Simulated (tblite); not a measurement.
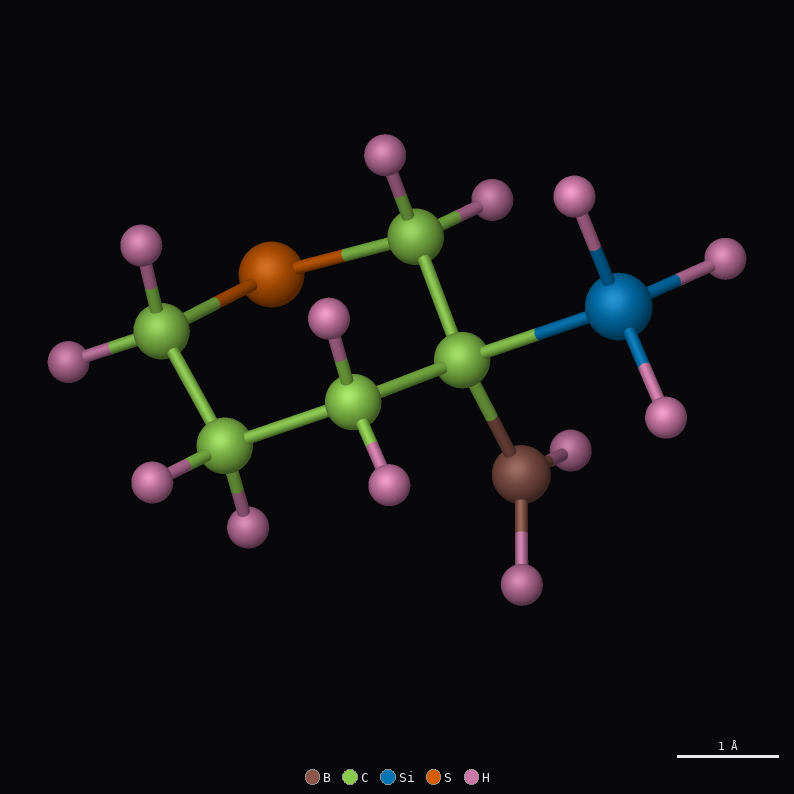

Ball-and-stick drawing of a structure.

The geometry was computed by an optimisation with GFN2-xTB. A GFN2-xTB frequency run at this geometry shows a minimum.

What is the molecular formula?

C5H13BSSi, 21 atoms: 5 carbon, 13 hydrogen, 1 boron, 1 sulfur and 1 silicon.

Name functional groups in it.

Among them: thioether, Si–H bond, B–H bond.

Describe its rings.

Independent rings (smallest set): 1 of 6 members.

Count the bonded pairs by element.

8 C–H, 4 C–C, 3 Si–H, 2 C–S, 2 B–H, 1 C–B, 1 C–Si.

Give the symmetry (Schoenflies symbol).

C1.

The GFN2-xTB harmonic vibrations run behind this (21 atoms in its input) needed 0.99 s (wall time) on one thread of Arm Neoverse V1, with a peak memory of 0.18 GiB. The host was shared with other jobs, which can slow a run.
